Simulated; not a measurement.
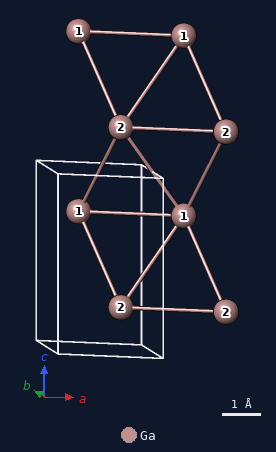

Starting structure of solid Ga (built on the hcp type). The picture is a ball-and-stick view of the cell of the calculation, repeated 2 × 1 × 2 with one cell outlined, seen slightly off an axis.

Computed with an electronic-structure code, DFT PBE, spin-orbit coupling, plane waves, PAW.

The input:
```yaml
crystal:
  lattice:
    - [2.9976856899, 0.0, 0.0]
    - [-1.498842845, 2.59607196, 0.0]
    - [0.0, 0.0, 4.8981843713]
  atoms:
    - { symbol: Ga, position: [0.3333333333, 0.6666666667, 0.75] }
    - { symbol: Ga, position: [0.6666666667, 0.3333333333, 0.25] }
basis:
  ecutwfc: 420
  ecutrho_ratio: 4
kpoints:
  mp_grid: { grid: [16, 16, 10] }
hamiltonian:
  xc: pbe
scf:
  occupations: { method: gaussian, width: 0.05 }
output:
  forces: true
  stress: true
  eigenvalues: true
  populations: true
magnetization:
  noncollinear: true
  spin_orbit: true
relax:
  f_tol: 0.02
  max_steps: 40
  cell: { stress_tol: 0.2, fix: [volume] }
```

### Predict the outcome.

The atoms keep their places relative to the cell (all moves are under 0.005 Å). The drawn cell changes at constant volume: a = b 2.998 → 3.007 Å (+0.3 %), c 4.898 → 4.869 Å (−0.6 %). Among the contacts that change: Ga1–Ga1 2.998 → 3.007 Å, Ga1–Ga2 2.999 → 2.990 Å. The space group stays P6_3/mmc (No. 194). The energy falls by 0.3 meV per atom in 1 accepted move (2 points after the start). All forces vanish by symmetry, so only the cell relaxes. The pressure goes from −0.05 to −0.02 GPa. The SCF was repeated once at an unchanged geometry on a basis and grid sized afresh for the cell, which shifted the energy by less than 0.05 meV per atom at most.

Final geometry:

```xyz
2
Lattice="3.0067 0.0000 0.0000 -1.5033 2.6039 0.0000 0.0000 0.0000 4.8689" Properties=species:S:1:pos:R:3 pbc="T T T"
Ga    0.0000    1.7359    3.6517
Ga    1.5033    0.8680    1.2172
```

The PBE fixed-volume relaxation with spin-orbit coupling behind this (2 atoms in its input) took 24 s of wall time on 4 threads (processor not recorded). The program was a development build.
